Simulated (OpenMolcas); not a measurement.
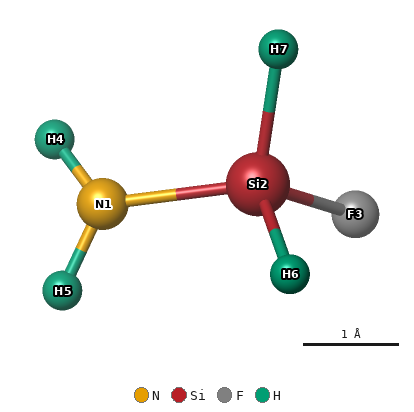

Figure 1. The structure as given in the input (ball-and-stick view, seen at a tilt; atoms are numbered from 1 in the order of the input).

## Single-point calculation of SiNH4F (part 1 of 2)

- system: SiNH4F, SMILES N[SiH2]F
- method: MC-PDFT (ftPBE)/ANO-RCC-VDZ, DKH2 (OpenMolcas 26.06)

The geometry comes from this level: PBE0-D4/def2-TZVP.

## The input
```
* FH4NSi MC-PDFT
>>> EXPORT MOLCAS_PRINT=2

&GATEWAY
 Coord=mol.xyz
 Basis=ANO-RCC-VDZ
 Group=NoSym
 RICD

&SEWARD

&RASSCF
 FileOrb=$CurrDir/step2.RasOrb
 Spin=1
 Nactel=6 0 0
 Inactive=14
 Ras2=6
 OrbListing=Nothing

&MCPDFT
 KSDFT=FT:PBE
```

## File mol.xyz
```
7

N     -0.761500     0.339000    -0.625200
Si     0.531100    -0.115700     0.373400
F      0.515100    -1.653900     0.829800
H     -0.786600     0.105100    -1.603600
H     -1.682200     0.513500    -0.258400
H      0.455900     0.676200     1.620700
H      1.789400     0.068000    -0.382300
```

Run as:
```bash
export MOLCAS_MEM=1860
pymolcas step17.inp > step17.log
```

## The program's output
```
--- Start Module: gateway ---

                                              &GATEWAY

                       available to each process: 1.9 GB of memory, 1 thread

++    Symmetry information:
      ---------------------

                    Character Table for C1

                             E
                    a        1  x, y, xy, Rz, z, xz, Ry, yz, Rx, I
--

++    Basis set information:
      ----------------------

      Basis set label: N.ANO-RCC...3S2P.

      Electronic valence basis set:
      ------------------
      Associated Effective Charge   7.000000 au
      Associated Actual Charge      7.000000 au
      Nuclear Model: Point charge

      Shell  nPrim  nBasis  Cartesian Spherical Contaminant
         s      14       3        X
         p       9       2        X

      Basis set label: SI.ANO-RCC...4S3P.

      Electronic valence basis set:
      ------------------
      Associated Effective Charge  14.000000 au
      Associated Actual Charge     14.000000 au
      Nuclear Model: Point charge

      Shell  nPrim  nBasis  Cartesian Spherical Contaminant
         s      17       4        X
         p      12       3        X

      Basis set label: F.ANO-RCC...3S2P.

      Electronic valence basis set:
      ------------------
      Associated Effective Charge   9.000000 au
      Associated Actual Charge      9.000000 au
      Nuclear Model: Point charge

      Shell  nPrim  nBasis  Cartesian Spherical Contaminant
         s      14       3        X
         p       9       2        X

      Basis set label: H.ANO-RCC...2S.

      Electronic valence basis set:
      ------------------
      Associated Effective Charge   1.000000 au
      Associated Actual Charge      1.000000 au
      Nuclear Model: Point charge

      Shell  nPrim  nBasis  Cartesian Spherical Contaminant
         s       8       2        X
--

++    Molecular structure info:
      -------------------------

                    ************************************************
                    **** Cartesian Coordinates / bohr, angstrom ****
                    ************************************************

     Center  Label                x              y              z                     x              y              z
        1      N1              -1.439026       0.640617      -1.181457             -0.761500       0.339000      -0.625200
        2      SI2              1.003634      -0.218641       0.705624              0.531100      -0.115700       0.373400
        3      F3               0.973398      -3.125418       1.568095              0.515100      -1.653900       0.829800
        4      H4              -1.486459       0.198610      -3.030365             -0.786600       0.105100      -1.603600
        5      H5              -3.178897       0.970374      -0.488305             -1.682200       0.513500      -0.258400
        6      H6               0.861526       1.277833       3.062679              0.455900       0.676200       1.620700
        7      H7               3.381476       0.128501      -0.722442              1.789400       0.068000      -0.382300

                    ***************************************
                    *    InterNuclear Distances / bohr    *
                    ***************************************

               1 N1            2 SI2           3 F3            4 H4            5 H5            6 H6
    1 N1       0.000000
    2 SI2      3.204058        0.000000
    3 F3       5.250033        3.032181        0.000000
    4 H4       1.901600        4.509132        6.184326        0.000000
    5 H5       1.901670        4.509189        6.184323        3.149926        0.000000
    6 H6       4.869423        2.795593        4.651335        6.618379        5.387861        0.000000
    7 H7       4.869312        2.795356        4.651171        5.387783        6.618313        4.690230

               7 H7
    7 H7       0.000000

                    *******************************************
                    *    InterNuclear Distances / angstrom    *
                    *******************************************

               1 N1            2 SI2           3 F3            4 H4            5 H5            6 H6
    1 N1       0.000000
    2 SI2      1.695514        0.000000
    3 F3       2.778198        1.604561        0.000000
    4 H4       1.006283        2.386130        3.272604        0.000000
    5 H5       1.006321        2.386160        3.272603        1.666869        0.000000
    6 H6       2.576787        1.479364        2.461380        3.502295        2.851133        0.000000
    7 H7       2.576729        1.479239        2.461294        2.851092        3.502260        2.481963

               7 H7
    7 H7       0.000000

                    **************************************
                    *    Valence Bond Angles / degree    *
                    **************************************
                          Atom centers                 Phi
                      4 H4       1 N1       5 H5       111.83
                      6 H6       2 SI2      7 H7       114.05
--

            Nuclear Potential Energy            118.58794664 au

--- Stop Module: gateway /rc=_RC_ALL_IS_WELL_ ---

--- Start Module: seward ---

                                              &SEWARD

                       available to each process: 1.9 GB of memory, 1 thread

               SEWARD will generate:
                  Multipole Moment integrals up to order  2
                  Kinetic Energy integrals
                  Nuclear Attraction integrals (point charge)
                  One-Electron Hamiltonian integrals
                  Velocity integrals
                  Relativistic Douglas-Kroll-Hess integrals:
                    - Parametrization         : EXP
                    - DKH order of Hamiltonian: 2
                    - DKH order of Properties : 0
                         - multipole moment operators
                         - electric potential operators
                         - contact operators
                  Orbital angular momentum around (  0.3999  -0.8295   0.4892 )
                  Velocity quadrupole around (  0.3999  -0.8295   0.4892 )
                  Atomic mean-field integrals
                  RI decomposed two-electron repulsion integrals stored Cholesky style
                   - acCD auxiliary basis
                   - CD Threshold:   1.00E-04

                   Integrals are discarded if absolute value <: 1.00E-14
                   Integral cutoff threshold is set to       <: 1.00E-16

            Nuclear Potential Energy            118.58794664 au

      Basis set specifications :
      Symmetry species         a
      Basis functions           39

--- Stop Module: seward /rc=_RC_ALL_IS_WELL_ ---
--- Module seward spent 1 second ---

--- Start Module: rasscf ---

                                              &RASSCF

                       available to each process: 1.9 GB of memory, 1 thread

      Header of the ONEINT file:
      --------------------------

      OrdInt status: non-squared

      Cartesian coordinates in angstrom:
      -----------------------------------------------------
      No.  Label        X            Y            Z
      -----------------------------------------------------
       1   N1        -0.76150000   0.33900000  -0.62520000
       2   SI2        0.53110000  -0.11570000   0.37340000
       3   F3         0.51510000  -1.65390000   0.82980000
       4   H4        -0.78660000   0.10510000  -1.60360000
       5   H5        -1.68220000   0.51350000  -0.25840000
       6   H6         0.45590000   0.67620000   1.62070000
       7   H7         1.78940000   0.06800000  -0.38230000
      -----------------------------------------------------
      Nuclear repulsion energy =  118.58794664

++    Wave function specifications:
      -----------------------------

      Number of closed shell electrons          28
      Number of electrons in active shells       6
      Max number of holes in RAS1 space          0
      Max nr of electrons in RAS3 space          0
      Number of inactive orbitals               14
      Number of active orbitals                  6
      Number of secondary orbitals              19
      Spin quantum number                      0.0
      State symmetry                             1
--

++    Orbital specifications:
      -----------------------

      Symmetry species                           1
                                                 a
      Frozen orbitals                            0
      Inactive orbitals                         14
      Active orbitals                            6
      RAS1 orbitals                              0
      RAS2 orbitals                              6
      RAS3 orbitals                              0
      Secondary orbitals                        19
      Deleted orbitals                           0
      Number of basis functions                 39
--

++    CI expansion specifications:
      ----------------------------

      Number of CSFs                           175
      Number of spin combinations              210
      Number of determinants                   400
      Number of root(s) required                 1
      Root chosen for geometry opt.              1
      CI root used                               1

      highest root included in the CI            1
      max. size of the explicit Hamiltonian    175
--

++    Optimization specifications:
      ----------------------------

      RASSCF algorithm: LK RI/DF
      Maximum number of macro iterations       200
      Maximum number of SX iterations          100
      Threshold for RASSCF energy            1.000E-08
      Threshold for max MO rotation          1.000E-01
      Threshold for max BLB element          1.000E-04
      Level shift parameter                  5.000E-01
      Make Quasi-Newton update
--

      The MO-coefficients are taken from the file:
      step2.RasOrb
      Title: RASSCF average (pseudo-natural) orbitals

      Total molecular charge    0.00

      ************************************************************************************************************************
      *                                            Wave function control section                                             *
      ************************************************************************************************************************

                                         RASSCF iterations: Energy and convergence statistics
                                         ----------------------------------------------------

          iter iter root      energy       change     param      element    value   shift minimum  type update hh:mm:ss
 Nr of preliminary CI iterations:   1
        1   1    3    1  -445.95062159    0.00E+00  -3.16E-06    8  39 1  2.07E-06   0.00   0.00    SX    NO    0:00:00
        2   1    3    1  -445.95062159   -1.44E-11   1.40E-06    8  39 1 -1.16E-06   0.00   0.00    SX    NO    0:00:00
        3   1    3    1  -445.95062159   -3.41E-13   7.24E-07    8  39 1  9.58E-07   0.00   0.00    SX    NO    0:00:00
        4   1    2    1  -445.95062159    1.14E-13   3.81E-07    8  39 1 -5.93E-07   0.00   0.00    SX    NO    0:00:00
      Convergence after  4 iterations
        5   1    2    1  -445.95062159   -2.84E-13   3.81E-07    8  39 1  4.20E-07   0.00   0.00    SX    NO    0:00:00
```

Run time: the OpenMolcas run behind this (7 atoms in its input) needed 4.5 s (wall time) on one thread of Intel Xeon Platinum 8259CL (Skylake/Cascade Lake). The host was shared with other jobs.
